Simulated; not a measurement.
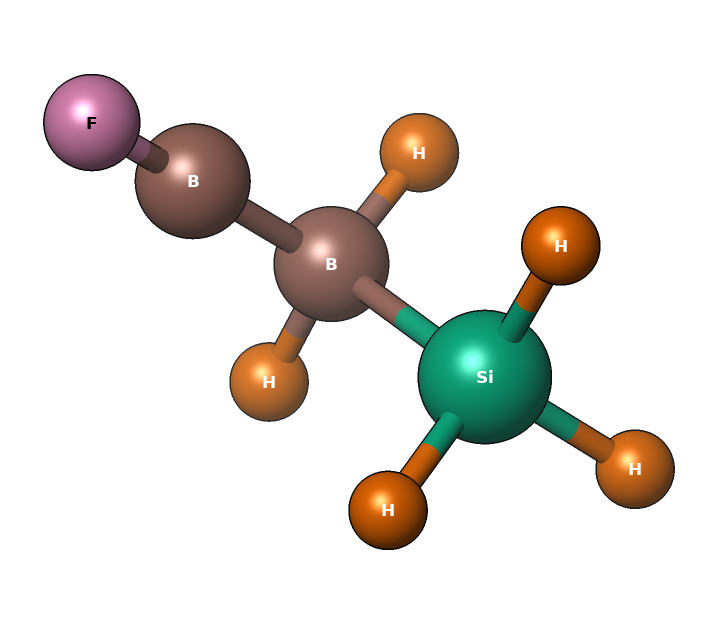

Every bond is drawn as one stick, whatever its order.

The geometry was computed by an optimisation with PBE0-D4/def2-TZVP.

Question: Give the formula.

Answer: B₂FH₅Si, 9 atoms: 2 boron, 1 fluorine, 5 hydrogen and 1 silicon.

Question: How many atoms are distinct by symmetry?

Answer: 7: 1 B, 1 B, 1 F, 1 Si, 2 H, 2 H, 1 H.

More results for the same structure follow; atom numbers are the same in all pictures, views and colours differ.

### Shape

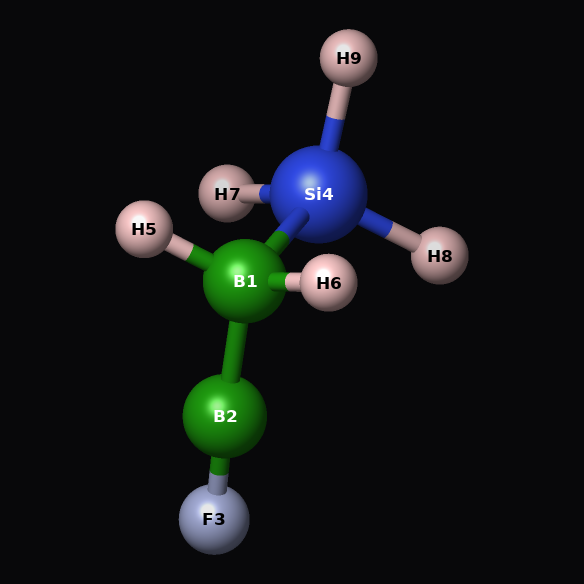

The atoms are numbered.

Which atoms are bonded, and how long are the bonds?

```
  bond  length (Å)
 B1–B2       1.559
B1–Si4       2.047
 B1–H5       1.205
 B1–H6       1.205
 B2–F3       1.262
Si4–H7       1.492
Si4–H8       1.492
Si4–H9       1.488
```

### Levels of theory compared

Program: an electronic-structure code.

Tabulate dipole (D), HOMO–LUMO gap (eV) at these levels: B3LYP-D4/def2-TZVPP; PBE-D4/def2-TZVPP; r2SCAN-D4/def2-TZVPP; ωB97M-V/def2-TZVPP.

```tsv
level	dipole (D)	HOMO–LUMO gap (eV)
B3LYP-D4/def2-TZVPP	2.21	6.06
PBE-D4/def2-TZVPP	2.10	4.49
r2SCAN-D4/def2-TZVPP	2.16	5.02
ωB97M-V/def2-TZVPP	2.39	10.57
```

### Vibrations

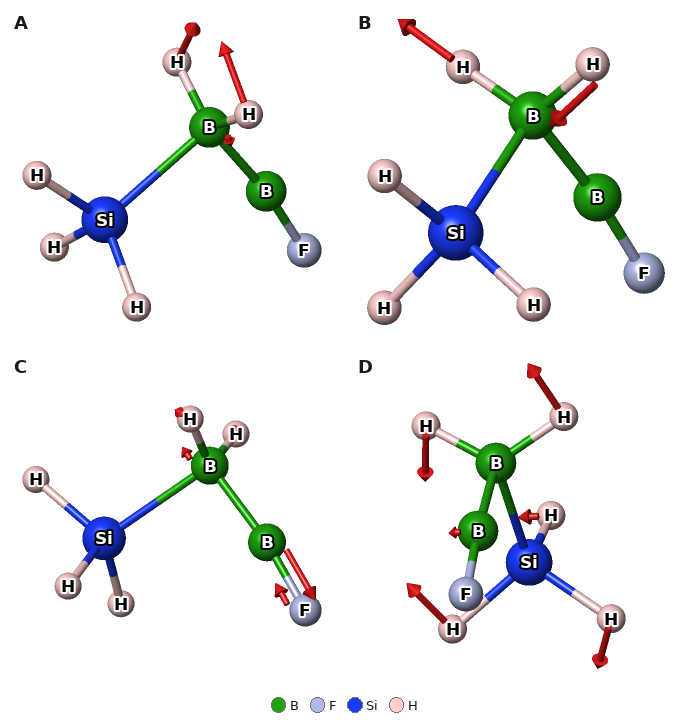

4 normal modes of one molecule or complex, as arrows. Harmonic vibrations computed with RKS PBE0-D4/def2-TZVP at a stationary point of the same level.

Question: Match the panels to the wavenumbers 387 cm⁻¹, 1056 cm⁻¹, 1622 cm⁻¹, 2590 cm⁻¹.

Answer: A: 1056 cm⁻¹, H–B–H bending
B: 2590 cm⁻¹, out-of-phase stretching of 2 B–H bonds
C: 1622 cm⁻¹
D: 387 cm⁻¹, H–B–Si bending

### Charges

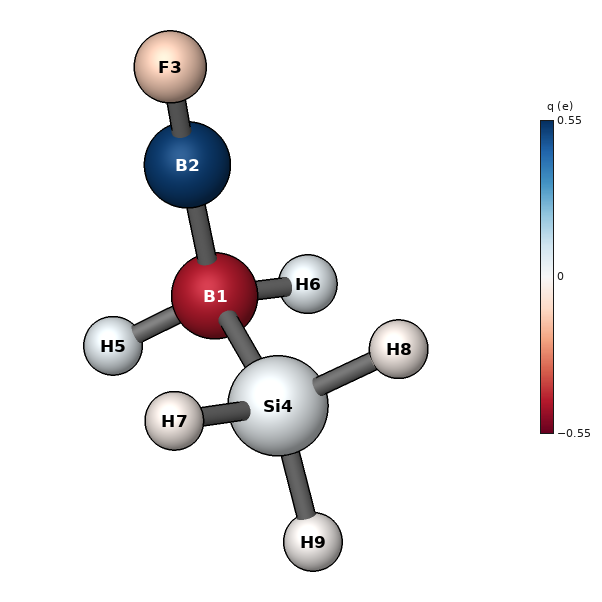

Atoms are coloured by their Mulliken charges. Method: RKS PBE0-D4/def2-TZVP.

List the Mulliken charges.

```tsv
atom	value (e)
B1	−0.44
B2	0.52
F3	−0.13
Si4	0.03
H5	0.05
H6	0.05
H7	−0.03
H8	−0.03
H9	−0.01
```

Mulliken values depend strongly on the basis set and can even reverse the polarity of a bond.

Wall times with 9 atoms in the input: PBE-D4/def2-TZVPP single point, 2.9 s; B3LYP-D4/def2-TZVPP single point, 4.7 s; r2SCAN-D4/def2-TZVPP single point, 5.5 s; wB97M-V/def2-TZVPP single point, 14 s; PBE0-D4/def2-TZVP relaxation, 27 s; PBE0-D4/def2-TZVP vibrational analysis, 1.8 min. They ran on 2 threads of Arm Neoverse V1. Launch command: `dft run in.yaml --threads 2 --pin off --events-out ev --progress --plain --max-ram 4352MiB`. The times give a sense of scale, and aren't a controlled comparison. The hosts were shared, so the times are rough. The program was a development build.
